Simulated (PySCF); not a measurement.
# C₇H₈S: NMR shifts and electronic excitations in gas and solvents, part 2 of 2

PySCF 2.14.0. Atoms count from 0. The steps go on from the part before.

## (7) Excited states and response: CAM-B3LYP/def2-SVPD

What the job is given:

```
{"job": {"kind": "uv", "xc": "CAM-B3LYP", "basis": "def2-SVPD", "dynamic": true, "nstates": 6, "ntriplets": 0}, "charge": 0, "multiplicity": 1}
S     -2.684358    -0.987273    -1.405343
C     -1.895186    -0.775995     0.226812
C     -0.486591    -0.256272     0.176597
C      0.506658    -0.938406    -0.537934
C      1.812649    -0.460971    -0.566338
C      2.147665     0.711950     0.113211
C      1.166432     1.402344     0.819553
C     -0.142205     0.919550     0.849509
H     -2.493970     0.282312    -1.825472
H     -1.922525    -1.787449     0.663073
H     -2.521920    -0.135155     0.863749
H      0.239567    -1.843815    -1.089252
H      2.576891    -1.006227    -1.125528
H      3.173262     1.087674     0.087768
H      1.418088     2.323336     1.351024
H     -0.909846     1.463097     1.407828
```

Method: TDDFT CAM-B3LYP/def2-SVPD, vertical, gas phase, core orbitals frozen in the response.

Output:

```text
coarse grid: 14192 points
cycle   1  E = -669.1728005208  dE =  1.309e+00  |g| = 2.922e-01  |ddm| = 1.915e+01
cycle   2  E = -669.1913752725  dE = -1.857e-02  |g| = 2.135e-01  |ddm| = 3.774e+00
cycle   3  E = -669.2029205060  dE = -1.155e-02  |g| = 5.226e-02  |ddm| = 8.292e-01
cycle   4  E = -669.2034798373  dE = -5.593e-04  |g| = 2.837e-02  |ddm| = 2.657e-01
cycle   5  E = -669.2036993535  dE = -2.195e-04  |g| = 5.149e-03  |ddm| = 1.188e-01
cycle   6  E = -669.2037065902  dE = -7.237e-06  |g| = 1.508e-03  |ddm| = 2.230e-02
final grid: 133184 points
cycle   7  E = -669.2964346902  dE = -3.238e-05  |g| = 3.302e-03  |ddm| = 1.889e-01
cycle   8  E = -669.2964348954  dE = -2.052e-07  |g| = 3.323e-03  |ddm| = 4.286e-02
cycle   9  E = -669.2964378407  dE = -2.945e-06  |g| = 4.639e-04  |ddm| = 1.448e-02
cycle  10  E = -669.2964378919  dE = -5.111e-08  |g| = 2.049e-04  |ddm| = 1.855e-03
cycle  11  E = -669.2964379041  dE = -1.228e-08  |g| = 2.703e-05  |ddm| = 1.065e-03
cycle  12  E = -669.2964379043  dE = -2.183e-10  |g| = 9.984e-06  |ddm| = 2.051e-04
converged SCF energy = -669.2964379043

Static polarisability (au): isotropic 101.704, principal 72.101 102.105 130.905

Singlet excitations
state   eV       nm        f      main configurations
  1   5.3409    232.1   0.00026   H->L+1 0.36, H-1->L 0.33, H-2->L+1 0.12
  2   5.4943    225.7   0.00570   H->L+2 0.38, H->L 0.20
  3   5.7101    217.1   0.07169   H->L 0.67, H->L+2 0.15
  4   6.1132    202.8   0.00443   H-2->L 0.39, H-1->L+1 0.22, H-1->L 0.14
  5   6.5708    188.7   0.17443   H->L+1 0.36, H-1->L 0.19, H->L+3 0.15
  6   6.6198    187.3   0.09701   H->L+3 0.40, H->L+1 0.23, H-1->L+1 0.11
```

Run time: 56 s. Hardware: 1 thread of Intel Xeon Platinum 8488C, shared host; peak memory 1.1 GiB.

The orbitals next to the gap, with their largest atomic shares:

```csv
orbital,eV,atoms
HOMO−3,-10.71,"S0 43 %, C1 14 %, C2 8 %"
HOMO−2,-8.73,"S0 19 %, C3 18 %, C6 18 %"
HOMO−1,-8.59,"C4 19 %, C7 19 %, C5 14 %"
HOMO,-8.05,"S0 48 %, C2 10 %, C5 8 %"
LUMO,0.46,"C2 16 %, C5 16 %, C3 14 %"
LUMO+1,0.70,"C4 20 %, C7 20 %, C6 12 %"
LUMO+2,1.11,"S0 42 %, H8 12 %, C1 8 %"
```

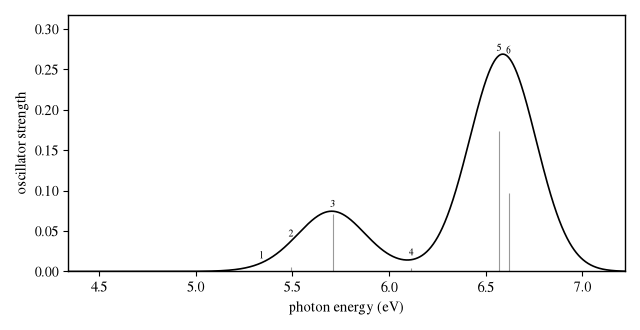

Absorption spectrum from the 6 singlet states computed; above the last one it falls off for lack of states. Lines are broadened to a width of 0.40 eV (Gaussian).

Ground-state properties from the same run:

```csv
property,computed
dipole moment (D),1.45
polarisability (Å³),15.07
HOMO–LUMO gap (eV),8.51
−ε(HOMO) (eV),8.05
C6 with itself (au),3782
```

## (8) Ultraviolet spectrum: CAM-B3LYP/def2-SVPD in chloroform

Same as in step 7 but for these lines:

```diff
@@ -1,2 +1,2 @@
-{"job": {"kind": "uv", "xc": "CAM-B3LYP", "basis": "def2-SVPD", "dynamic": true, "nstates": 6, "ntriplets": 0}, "charge": 0, "multiplicity": 1}
+{"job": {"kind": "uv", "xc": "CAM-B3LYP", "basis": "def2-SVPD", "solvent": "chloroform", "nstates": 6, "ntriplets": 0}, "charge": 0, "multiplicity": 1}
 S     -2.684358    -0.987273    -1.405343
```

With the program's defaults for keys left out, this is: TDDFT CAM-B3LYP/def2-SVPD, vertical, IEF-PCM chloroform (non-equilibrium linear response), core orbitals frozen in the response.

Output:

```text
coarse grid: 14192 points
cycle   1  E = -669.1804905139  dE =  1.302e+00  |g| = 2.801e-01  |ddm| = 1.928e+01
cycle   2  E = -669.1993986162  dE = -1.891e-02  |g| = 1.889e-01  |ddm| = 3.150e+00
cycle   3  E = -669.2082395012  dE = -8.841e-03  |g| = 4.884e-02  |ddm| = 7.245e-01
cycle   4  E = -669.2087856231  dE = -5.461e-04  |g| = 2.264e-02  |ddm| = 2.565e-01
cycle   5  E = -669.2089241452  dE = -1.385e-04  |g| = 4.074e-03  |ddm| = 9.005e-02
cycle   6  E = -669.2089288238  dE = -4.679e-06  |g| = 1.230e-03  |ddm| = 1.806e-02
final grid: 133184 points
cycle   7  E = -669.3016157754  dE = -3.294e-05  |g| = 2.983e-03  |ddm| = 1.895e-01
cycle   8  E = -669.3016165076  dE = -7.321e-07  |g| = 2.682e-03  |ddm| = 3.787e-02
cycle   9  E = -669.3016184414  dE = -1.934e-06  |g| = 3.527e-04  |ddm| = 1.128e-02
cycle  10  E = -669.3016184688  dE = -2.731e-08  |g| = 1.947e-04  |ddm| = 1.577e-03
cycle  11  E = -669.3016184798  dE = -1.105e-08  |g| = 1.928e-05  |ddm| = 9.473e-04
cycle  12  E = -669.3016184799  dE = -1.419e-10  |g| = 6.939e-06  |ddm| = 1.332e-04
converged SCF energy = -669.3016184799

Static polarisability (au): isotropic 130.039, principal 91.819 134.671 163.626

Singlet excitations
state   eV       nm        f      main configurations
  1   5.3476    231.9   0.00043   H->L+1 0.37, H-1->L 0.37, H-2->L+1 0.12
  2   5.5546    223.2   0.02816   H->L 0.38, H->L+2 0.23
  3   5.7815    214.4   0.10408   H->L 0.49, H->L+2 0.23
  4   6.1212    202.5   0.00785   H-2->L 0.41, H-1->L+1 0.19, H->L+3 0.12
  5   6.5411    189.5   0.55238   H->L+1 0.51, H-1->L 0.33
  6   6.6492    186.5   0.29051   H-1->L+1 0.32, H->L+3 0.28, H-2->L+1 0.08
```

Wall time 44 s (1 thread of Intel Xeon Platinum 8488C, shared host); peak memory 1.2 GiB.

Key values: HOMO -8.05 eV, LUMO 0.52 eV; lowest singlet 5.35 eV.

## (9) Ultraviolet spectrum: CAM-B3LYP/def2-SVPD in tetrahydrofuran

Same as in step 8 but for these lines:

```diff
@@ -1,2 +1,2 @@
-{"job": {"kind": "uv", "xc": "CAM-B3LYP", "basis": "def2-SVPD", "solvent": "chloroform", "nstates": 6, "ntriplets": 0}, "charge": 0, "multiplicity": 1}
+{"job": {"kind": "uv", "xc": "CAM-B3LYP", "basis": "def2-SVPD", "solvent": "tetrahydrofuran", "nstates": 6, "ntriplets": 0}, "charge": 0, "multiplicity": 1}
 S     -2.684358    -0.987273    -1.405343
```

Level: TDDFT CAM-B3LYP/def2-SVPD, vertical, IEF-PCM tetrahydrofuran (non-equilibrium linear response), core orbitals frozen in the response.

Output:

```text
coarse grid: 14192 points
cycle   1  E = -669.1816236183  dE =  1.301e+00  |g| = 2.785e-01  |ddm| = 1.930e+01
cycle   2  E = -669.2005710398  dE = -1.895e-02  |g| = 1.857e-01  |ddm| = 3.068e+00
cycle   3  E = -669.2090949222  dE = -8.524e-03  |g| = 4.849e-02  |ddm| = 7.152e-01
cycle   4  E = -669.2096400405  dE = -5.451e-04  |g| = 2.202e-02  |ddm| = 2.555e-01
cycle   5  E = -669.2097709226  dE = -1.309e-04  |g| = 3.933e-03  |ddm| = 8.682e-02
cycle   6  E = -669.2097753167  dE = -4.394e-06  |g| = 1.200e-03  |ddm| = 1.781e-02
final grid: 133184 points
cycle   7  E = -669.3024554225  dE = -3.302e-05  |g| = 2.943e-03  |ddm| = 1.897e-01
cycle   8  E = -669.3024562059  dE = -7.835e-07  |g| = 2.604e-03  |ddm| = 3.730e-02
cycle   9  E = -669.3024580310  dE = -1.825e-06  |g| = 3.402e-04  |ddm| = 1.092e-02
cycle  10  E = -669.3024580563  dE = -2.524e-08  |g| = 1.931e-04  |ddm| = 1.549e-03
cycle  11  E = -669.3024580671  dE = -1.086e-08  |g| = 1.863e-05  |ddm| = 9.310e-04
cycle  12  E = -669.3024580673  dE = -1.362e-10  |g| = 6.609e-06  |ddm| = 1.279e-04
converged SCF energy = -669.3024580673

Static polarisability (au): isotropic 135.243, principal 96.069 140.883 168.779

Singlet excitations
state   eV       nm        f      main configurations
  1   5.3508    231.7   0.00043   H->L+1 0.38, H-1->L 0.37, H-2->L+1 0.12
  2   5.5674    222.7   0.03055   H->L 0.40, H->L+2 0.21
  3   5.8000    213.8   0.10014   H->L 0.46, H->L+2 0.24, H-2->L+2 0.08
  4   6.1297    202.3   0.00860   H-2->L 0.41, H-1->L+1 0.19, H->L+3 0.11
  5   6.5547    189.2   0.53071   H->L+1 0.50, H-1->L 0.33
  6   6.6638    186.1   0.29684   H-1->L+1 0.32, H->L+3 0.28
```

Wall time 44 s (1 thread of Intel Xeon Platinum 8488C, shared host); peak memory 1.2 GiB.

Key values: HOMO -8.06 eV, LUMO 0.52 eV; lowest singlet 5.35 eV.

## (10) Comparing the runs: NMR shifts

Shifts (ppm) of some atoms, chosen among heavy atoms and hydrogens apart, means over like atoms, with basis size and wall time:

```csv
run,C3,C4,C5,C1,H12,H8,S0,functions,time
PBE0/pcSseg-1 in chloroform,135.2,135.0,133.7,35.2,7.57,2.12,-50,183,27 s
PBE0/pcSseg-1 in tetrahydrofuran,135.4,135.1,133.9,35.2,7.59,2.19,-52,183,24 s
WP04/pcSseg-1 in chloroform,134.8,134.1,133.2,38.5,7.21,1.71,-18,183,26 s
wB97X-D/pcSseg-1 in chloroform,136.3,136.1,134.9,34.1,7.58,2.09,-53,183,35 s
```

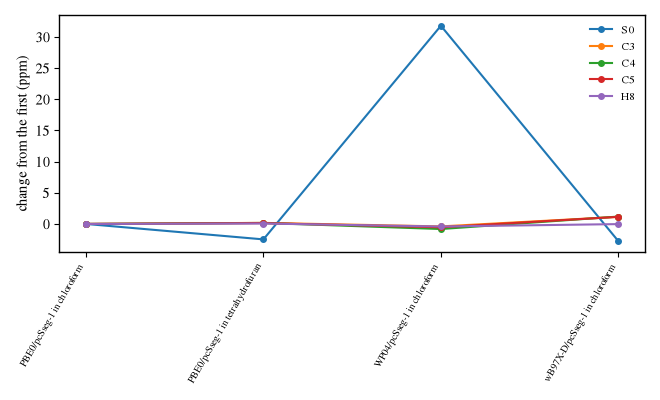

How five of the tabulated atoms move from run to run.

## (11) Comparing the runs: electronic excitations

Excitations and ground-state properties, with basis size and wall time:

```csv
run,lowest singlet (eV),brightest (eV),f,gap (eV),α (Å³),μ (D),functions,time
CAM-B3LYP/def2-SVPD,5.34,6.57,0.174,8.51,15.07,1.45,231,56 s
CAM-B3LYP/def2-SVPD in chloroform,5.35,6.54,0.552,8.57,19.27,1.80,231,44 s
CAM-B3LYP/def2-SVPD in tetrahydrofuran,5.35,6.55,0.531,8.58,20.04,1.87,231,44 s
```

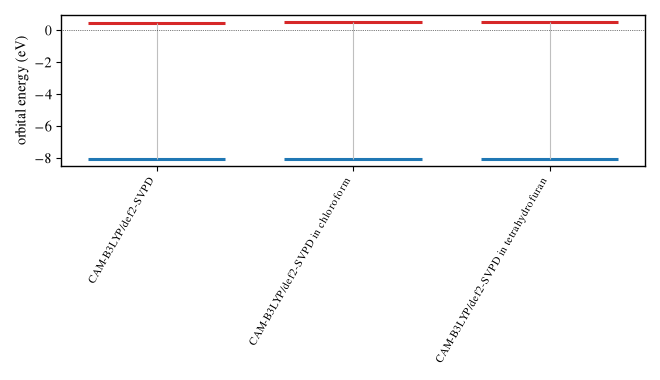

HOMO (blue) and LUMO (red) run by run.

The continuum's effect on the ground state:

```csv
solvent,ε,polarisation energy (Eh),μ (D)
chloroform,4.71,-0.0057,1.80
tetrahydrofuran,7.43,-0.0068,1.87
```

## (12) Results

The summary covers parts 1 to 2.

| quantity | value |
| --- | --- |
| point group | C1 |
| rotational constants (main isotopes) | 4.29, 1.00, 0.87 GHz |
| ¹³C shifts against TMS (PBE0/pcSseg-1, chloroform, means over atoms taken as alike) | 149.0, 135.2, 135.0, 133.7, 35.2 ppm |
| ¹H shifts against TMS (PBE0/pcSseg-1, chloroform, means over atoms taken as alike) | 7.64, 7.57, 7.48, 3.60, 2.12 ppm |
| ³³S shifts against CS2 (PBE0/pcSseg-1, chloroform) | -50 ppm |
| lowest singlet (CAM-B3LYP/def2-SVPD) | 5.34 eV (232 nm), f = 0.000 |
| brightest single state of those computed | state 5, 6.57 eV, f = 0.174 |
| range of the shift of S0 (PBE0/pcSseg-1 runs) | -52 to -50 ppm |
| range of the lowest singlet | 5.34 to 5.35 eV |

In words: The optimisation took 13 steps and gained 0.184 eV; among the close pairs (by a distance rule), C3–C4 changed most, from 1.346 to 1.391 Å. At PBE0/pcSseg-1: The widest tensor belongs to S0: span 356 ppm, with a paramagnetic part of -510 ppm. NICS(1)zz of -28 ppm above the planar ring from C2 marks a diatropic (aromatic) ring current. The first singlet state (HOMO→LUMO+1 0.36, HOMO−1→LUMO 0.33) lies at 5.34 eV and is dark; of the 6 states computed, the strongest absorption comes from state 5 at 6.57 eV (the last state computed is bright too, and its partners may lie past the list). At one level, PBE0/pcSseg-1: Across the 2 runs the shift of S0 moves most, between -52 (PBE0/pcSseg-1 in tetrahydrofuran) and -50 ppm (PBE0/pcSseg-1 in chloroform). The continuum holds electrostatics alone: no hydrogen bonds to the solvent, and the gas-phase geometry is kept.
